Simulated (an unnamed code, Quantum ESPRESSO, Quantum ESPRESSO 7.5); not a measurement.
## Ballistic transmission: Na chain with one bond drawn out by 1.0 Å

How well does the junction conduct in the ballistic limit? It is: Na chain with one bond drawn out by 1.0 Å.

Calculated with Quantum ESPRESSO 7.5; plane-wave DFT, PBEsol, GBRV ultrasoft pseudopotentials (cross-check by the unnamed code with PAW datasets).

## 1. Starting point

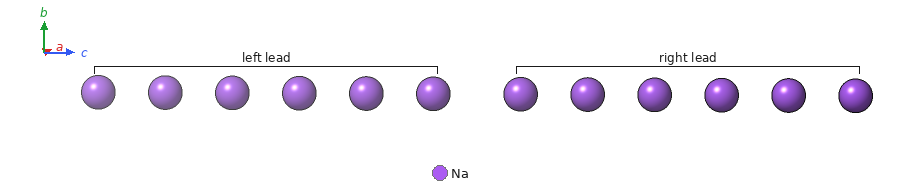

Start, viewed from the side, with the c axis across the page; sodium purple.

The cell holds 12 atoms: 12 Na. Cell: a = 7.500 Å, b = 7.500 Å, c = 40.600 Å, α = 90.0°, β = 90.0°, γ = 90.0°. Regions: left lead, 6 atoms (6 Na); right lead, 6 atoms (6 Na). Vacuum lies along a and b. The structure is stacked along c, and the current runs across the ab planes.

## 2. SCF with pw.x

One periodic cell holds a stretch of lead, the junction and more lead; the atoms stay as built.

scf.in reads:

```
&control
  prefix = 'scf'
  outdir = './out'
  pseudo_dir = './pseudo'
  calculation = 'scf'
  tprnfor = .true.
/
&system
  ibrav = 0
  nat = 12
  ntyp = 1
  ecutwfc = 34
  ecutrho = 170
  occupations = 'smearing'
  smearing = 'mv'
  degauss = 0.01
/
&electrons
  conv_thr = 1e-07
  mixing_beta = 0.25
  electron_maxstep = 120
  mixing_mode = 'local-TF'
/
ATOMIC_SPECIES
  Na  22.9898  na_pbesol_v1.5.uspp.F.UPF
CELL_PARAMETERS angstrom
  7.50000000000000 0.00000000000000 0.00000000000000
  0.00000000000000 7.50000000000000 0.00000000000000
  0.00000000000000 0.00000000000000 40.59999999999999
ATOMIC_POSITIONS crystal
  Na  0.500000000000 0.500000000000 0.000000000000
  Na  0.500000000000 0.500000000000 0.081280788177
  Na  0.500000000000 0.500000000000 0.162561576355
  Na  0.500000000000 0.500000000000 0.243842364532
  Na  0.500000000000 0.500000000000 0.325123152709
  Na  0.500000000000 0.500000000000 0.406403940887
  Na  0.500000000000 0.500000000000 0.512315270936
  Na  0.500000000000 0.500000000000 0.593596059113
  Na  0.500000000000 0.500000000000 0.674876847291
  Na  0.500000000000 0.500000000000 0.756157635468
  Na  0.500000000000 0.500000000000 0.837438423645
  Na  0.500000000000 0.500000000000 0.918719211823
K_POINTS automatic
  1 1 3 0 0 0
```

The run is started by

```
> OMP_NUM_THREADS=1 mpirun -n 4 pw.x -nk 1 -in scf.in > scf.out
```

Output:

```text
Program PWSCF v.7.5 starts
[citation notice left out]

     Parallel version (MPI & OpenMP), running on       4 processor cores
     Number of MPI processes:                 4
     Threads/MPI process:                     1

     MPI processes distributed on     1 nodes
[...]
Current dimensions of program PWSCF are:
     Max number of different atomic species (ntypx) = 10
     Max number of k-points (npk) =  40000
     Max angular momentum in pseudopotentials (lmaxx) =  4
     Message from routine setup:
     using ibrav=0 with symmetry is DISCOURAGED, use correct ibrav instead

     R & G space division:  proc/nbgrp/npool/nimage =       4
     Subspace diagonalization in iterative solution of the eigenvalue problem:
     a serial algorithm will be used

     Parallelization info
     --------------------
     sticks:   dense  smooth     PW     G-vecs:    dense   smooth      PW
     Min         677     544    138               144267   103164   13078
     Max         678     545    139               144298   103183   13091
     Sum        2709    2177    553               577107   412685   52343

     Using Slab Decomposition

     bravais-lattice index     =            0
     lattice parameter (alat)  =      14.1729  a.u.
     unit-cell volume          =   15411.5089 (a.u.)^3
     number of atoms/cell      =           12
     number of atomic types    =            1
     number of electrons       =       108.00
     number of Kohn-Sham states=           65
     kinetic-energy cutoff     =      34.0000  Ry
     charge density cutoff     =     170.0000  Ry
     scf convergence threshold =      1.0E-07
     mixing beta               =       0.2500
     number of iterations used =            8  local-TF  mixing
     Exchange-correlation= SLA  PW   PSX  PSC
                           (   1   4  10   8   0   0   0)

     celldm(1)=  14.172946  celldm(2)=   0.000000  celldm(3)=   0.000000
     celldm(4)=   0.000000  celldm(5)=   0.000000  celldm(6)=   0.000000

     crystal axes: (cart. coord. in units of alat)
               a(1) = (   1.000000   0.000000   0.000000 )
               a(2) = (   0.000000   1.000000   0.000000 )
               a(3) = (   0.000000   0.000000   5.413333 )

     reciprocal axes: (cart. coord. in units 2 pi/alat)
               b(1) = (  1.000000  0.000000  0.000000 )
               b(2) = (  0.000000  1.000000  0.000000 )
               b(3) = (  0.000000  0.000000  0.184729 )

     PseudoPot. # 1 for Na read from file:
     ./pseudo/na_pbesol_v1.5.uspp.F.UPF
     Pseudo is Ultrasoft, Zval =  9.0
     Generated by new atomic code, or converted to UPF format
     Using radial grid of  819 points,  5 beta functions with:
                l(1) =   0
                l(2) =   0
                l(3) =   1
                l(4) =   1
                l(5) =   2
     Q(r) pseudized with  8 coefficients,  rinner =    1.250   1.250   1.250
                                                       1.250   1.250

     atomic species   valence    mass     pseudopotential
     Na                9.00    22.98980     Na( 1.00)

      8 Sym. Ops. (no inversion) found

   Cartesian axes

     site n.     atom                  positions (alat units)
         1        Na     tau(   1) = (   0.5000000   0.5000000   0.0000000  )
         2        Na     tau(   2) = (   0.5000000   0.5000000   0.4400000  )
         3        Na     tau(   3) = (   0.5000000   0.5000000   0.8800000  )
         4        Na     tau(   4) = (   0.5000000   0.5000000   1.3200000  )
         5        Na     tau(   5) = (   0.5000000   0.5000000   1.7600000  )
         6        Na     tau(   6) = (   0.5000000   0.5000000   2.2000000  )
         7        Na     tau(   7) = (   0.5000000   0.5000000   2.7733333  )
         8        Na     tau(   8) = (   0.5000000   0.5000000   3.2133333  )
         9        Na     tau(   9) = (   0.5000000   0.5000000   3.6533333  )
        10        Na     tau(  10) = (   0.5000000   0.5000000   4.0933333  )
        11        Na     tau(  11) = (   0.5000000   0.5000000   4.5333333  )
        12        Na     tau(  12) = (   0.5000000   0.5000000   4.9733333  )

     number of k points=     2  Marzari-Vanderbilt smearing, width (Ry)=  0.0100
                       cart. coord. in units 2pi/alat
        k(    1) = (   0.0000000   0.0000000   0.0000000), wk =   0.6666667
        k(    2) = (   0.0000000   0.0000000   0.0615764), wk =   1.3333333

     Dense  grid:   577107 G-vectors     FFT dimensions: (  60,  60, 320)

     Smooth grid:   412685 G-vectors     FFT dimensions: (  54,  54, 288)

     Estimated max dynamical RAM per process >     458.60 MB

     Estimated total dynamical RAM >       1.79 GB

     Initial potential from superposition of free atoms

     starting charge     107.9228, renormalised to     108.0000

     negative rho (up, down):  1.423E-05 0.000E+00
     Starting wfcs are   60 randomized atomic wfcs +    5 random wfcs

     total cpu time spent up to now is        2.0 secs

     per-process dynamical memory:   146.5 Mb

     Self-consistent Calculation

     iteration #  1     ecut=    34.00 Ry     beta= 0.25
     Davidson diagonalization with overlap
     ethr =  1.00E-02,  avg # of iterations =  7.5

     Threshold (ethr) on eigenvalues was too large:
     Diagonalizing with lowered threshold

     Davidson diagonalization with overlap
     c_bands:  3 eigenvalues not converged
     c_bands:  2 eigenvalues not converged
     ethr =  2.66E-05,  avg # of iterations = 20.0

     total cpu time spent up to now is       15.1 secs

     total energy              =   -1141.48383583 Ry
     estimated scf accuracy    <       0.03345137 Ry

     iteration #  2     ecut=    34.00 Ry     beta= 0.25
[...]
total energy              =   -1141.48306076 Ry
     estimated scf accuracy    <       0.02291528 Ry

     iteration #  3     ecut=    34.00 Ry     beta= 0.25
[...]
total energy              =   -1141.48577401 Ry
     estimated scf accuracy    <       0.00071626 Ry

     iteration #  4     ecut=    34.00 Ry     beta= 0.25
[...]
total energy              =   -1141.48600630 Ry
     estimated scf accuracy    <       0.00078655 Ry

     iteration #  5     ecut=    34.00 Ry     beta= 0.25
[...]
total energy              =   -1141.48632736 Ry
     estimated scf accuracy    <       0.00085872 Ry

     iteration #  6     ecut=    34.00 Ry     beta= 0.25
[...]
total energy              =   -1141.48651269 Ry
     estimated scf accuracy    <       0.00057698 Ry

     iteration #  7     ecut=    34.00 Ry     beta= 0.25
[...]
total energy              =   -1141.48658590 Ry
     estimated scf accuracy    <       0.00029532 Ry

     iteration #  8     ecut=    34.00 Ry     beta= 0.25
[...]
total energy              =   -1141.48658800 Ry
     estimated scf accuracy    <       0.00026149 Ry

     iteration #  9     ecut=    34.00 Ry     beta= 0.25
[...]
total energy              =   -1141.48660912 Ry
     estimated scf accuracy    <       0.00021841 Ry

     iteration # 10     ecut=    34.00 Ry     beta= 0.25
[...]
total energy              =   -1141.48661855 Ry
     estimated scf accuracy    <       0.00020650 Ry

     iteration # 11     ecut=    34.00 Ry     beta= 0.25
[...]
total energy              =   -1141.48662269 Ry
     estimated scf accuracy    <       0.00019300 Ry

     iteration # 12     ecut=    34.00 Ry     beta= 0.25
[...]
total energy              =   -1141.48652235 Ry
     estimated scf accuracy    <       0.00019099 Ry

     iteration # 13     ecut=    34.00 Ry     beta= 0.25
[...]
total energy              =   -1141.48658774 Ry
     estimated scf accuracy    <       0.00004216 Ry

     iteration # 14     ecut=    34.00 Ry     beta= 0.25
[...]
total energy              =   -1141.48659626 Ry
     estimated scf accuracy    <       0.00002034 Ry

[...]
iteration # 19     ecut=    34.00 Ry     beta= 0.25
[...]
total energy              =   -1141.48662200 Ry
     estimated scf accuracy    <       0.00001513 Ry

     iteration # 20     ecut=    34.00 Ry     beta= 0.25
[...]
total energy              =   -1141.48662470 Ry
     estimated scf accuracy    <       0.00000795 Ry

     iteration # 21     ecut=    34.00 Ry     beta= 0.25
[...]
total energy              =   -1141.48662625 Ry
     estimated scf accuracy    <       0.00000399 Ry

     iteration # 22     ecut=    34.00 Ry     beta= 0.25
[...]
total energy              =   -1141.48662644 Ry
     estimated scf accuracy    <       0.00000293 Ry

     iteration # 23     ecut=    34.00 Ry     beta= 0.25
[...]
total energy              =   -1141.48662681 Ry
     estimated scf accuracy    <       0.00000167 Ry

     iteration # 24     ecut=    34.00 Ry     beta= 0.25
[...]
total energy              =   -1141.48662675 Ry
     estimated scf accuracy    <       0.00000117 Ry

     iteration # 25     ecut=    34.00 Ry     beta= 0.25
[...]
total energy              =   -1141.48662721 Ry
     estimated scf accuracy    <       0.00000014 Ry

     iteration # 26     ecut=    34.00 Ry     beta= 0.25
[...]
End of self-consistent calculation

          k = 0.0000 0.0000 0.0000 ( 51615 PWs)   bands (ev):

   -55.6950 -55.6950 -55.5544 -55.5544 -55.5456 -55.5454 -55.5433 -55.5418
   -55.5388 -55.5388 -55.5065 -55.5064 -27.7728 -27.7728 -27.7727 -27.7727
   -27.7722 -27.7704 -27.6588 -27.6558 -27.6499 -27.6414 -27.6320 -27.6320
   -27.6319 -27.6319 -27.6284 -27.6242 -27.6242 -27.6236 -27.6236 -27.6210
   -27.6210 -27.6184 -27.6184 -27.6161 -27.6161 -27.6161 -27.6161 -27.6151
   -27.6061 -27.6003 -27.5851 -27.5851 -27.5844 -27.5844 -27.5843 -27.5843
    -3.1093  -3.0310  -2.9711  -2.7486  -2.6783  -2.2797  -2.2231  -1.6469
    -1.5835  -0.8350  -0.8201  -0.1406  -0.0555  -0.0555   0.0187   0.0191
     0.0660

          k = 0.0000 0.0000 0.0616 ( 51542 PWs)   bands (ev):

   -55.6950 -55.6950 -55.5544 -55.5543 -55.5456 -55.5454 -55.5433 -55.5418
   -55.5388 -55.5388 -55.5065 -55.5064 -27.7728 -27.7728 -27.7727 -27.7727
   -27.7721 -27.7704 -27.6588 -27.6557 -27.6499 -27.6414 -27.6320 -27.6320
   -27.6319 -27.6319 -27.6284 -27.6242 -27.6242 -27.6236 -27.6236 -27.6210
   -27.6210 -27.6184 -27.6184 -27.6161 -27.6161 -27.6161 -27.6161 -27.6151
   -27.6061 -27.6001 -27.5850 -27.5850 -27.5844 -27.5844 -27.5843 -27.5843
    -3.1044  -3.0523  -2.9311  -2.8218  -2.5826  -2.4196  -2.0626  -1.8423
    -1.3681  -1.1024  -0.5460  -0.2790  -0.0501  -0.0500  -0.0051  -0.0050
     0.1086

     the Fermi energy is    -2.2523 ev

!    total energy              =   -1141.48662720 Ry
     estimated scf accuracy    <       0.00000008 Ry
     smearing contrib. (-TS)   =       0.00038478 Ry
     internal energy E=F+TS    =   -1141.48701197 Ry

     The total energy is F=E-TS. E is the sum of the following terms:
     one-electron contribution =   -1544.72199067 Ry
     hartree contribution      =     758.62236348 Ry
     xc contribution           =    -167.75551617 Ry
     ewald contribution        =    -187.63186860 Ry

     convergence has been achieved in  26 iterations

     Forces acting on atoms (cartesian axes, Ry/au):

     atom    1 type  1   force =     0.00000000    0.00000000    0.00063521
     atom    2 type  1   force =     0.00000000    0.00000000   -0.00067672
     atom    3 type  1   force =     0.00000000    0.00000000    0.00084694
     atom    4 type  1   force =     0.00000000    0.00000000   -0.00127969
     atom    5 type  1   force =     0.00000000    0.00000000    0.00220387
     atom    6 type  1   force =     0.00000000    0.00000000    0.00613946
     atom    7 type  1   force =     0.00000000    0.00000000   -0.00614193
     atom    8 type  1   force =     0.00000000    0.00000000   -0.00220011
     atom    9 type  1   force =     0.00000000    0.00000000    0.00127580
     atom   10 type  1   force =     0.00000000    0.00000000   -0.00084653
     atom   11 type  1   force =     0.00000000    0.00000000    0.00067695
     atom   12 type  1   force =     0.00000000    0.00000000   -0.00063326

     Total force =     0.009567     Total SCF correction =     0.000704

[...]
=------------------------------------------------------------------------------=
   JOB DONE.
=------------------------------------------------------------------------------=
```

It took 2.3 min on 4 MPI ranks of Arm Neoverse V1, shared host; peak memory 1.8 GiB.

Read from the output:

* free energy: -15530.7168 eV
* Fermi energy: -2.252 eV

The program's own clock; routines nest. Time by routine:

```csv
routine,wall time (s),calls
PWSCF,138.8,1
electrons,135.7,1
c_bands,89.51,27
cegterg,87.83,54
h_psi,61.61,244
fftw,55.88,19146
vloc_psi,48.38,244
sum_band,23.55,27
mix_rho,11.63,27
calbec,9.73,306
newd,8.09,27
ffts,7.53,1745
h_psi:calbec,6.52,244
add_vuspsi,6.31,244
```

The run needed 26 iterations to bring the estimated error under 1e-07 Ry; the largest force on any atom, held or free, is 0.16 eV/Å.

[end of part 1 of 4]

[Logs are printed without paths, hosts, clocks, repeated set-up lines and the standing remarks that a program may print on its own settings, such as how far it seeks lower states.]

[Hosts, paths, dates, database ids (printed as entryN), source tags and the programs' standing remarks are cut or masked in the printed files.]

[Maps of the electrostatic potential energy from the unnamed code leave out the sawtooth potential of an applied field or a dipole correction, so their vacuum need not be flat; planar profiles and work functions include it.]
